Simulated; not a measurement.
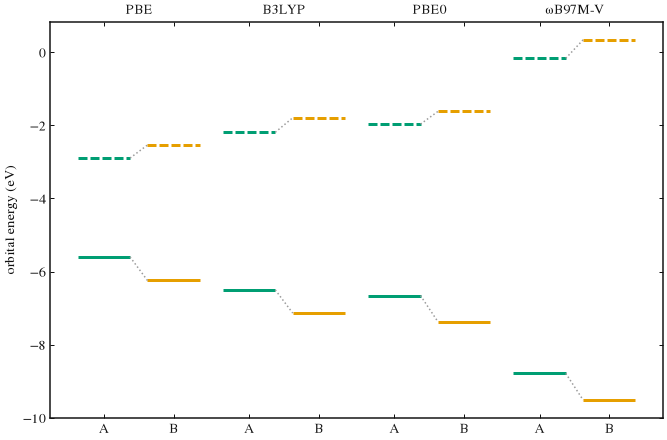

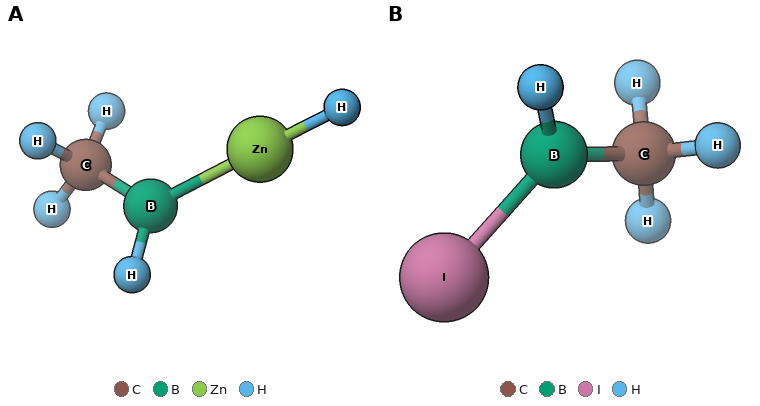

One change: A, CH₅BZn (SMILES C[BH][ZnH]), becomes B, CH₄BI (SMILES CBI). ZnH on B is replaced by I. HOMO (solid) and LUMO (dashed) computed in def2-TZVPP at PBE0-D4/def2-TZVP geometries, both minima by their frequencies, gas phase. Empty levels above zero depend strongly on the basis.

What does the change do to HOMO and LUMO?

Answer. PBE: the HOMO falls by 0.64 eV, the LUMO rises by 0.36 eV, and the separation goes from 2.71 to 3.71 eV. B3LYP: the HOMO falls by 0.63 eV, the LUMO rises by 0.40 eV, and the separation goes from 4.31 to 5.34 eV. PBE0: the HOMO falls by 0.72 eV, the LUMO rises by 0.35 eV, and the separation goes from 4.69 to 5.76 eV. ωB97M-V: the HOMO falls by 0.73 eV, the LUMO rises by 0.51 eV, and the separation goes from 8.62 to 9.86 eV.

Do the functionals agree on the effect?

Answer. They agree on the direction for both levels; the HOMO shift lies between −0.73 and −0.63 eV and the LUMO shift between 0.35 and 0.51 eV, while the separations themselves differ by up to 6.2 eV between functionals.

Caveats: core potentials past krypton; spin-orbit coupling is left out, and with I it can shift these values.
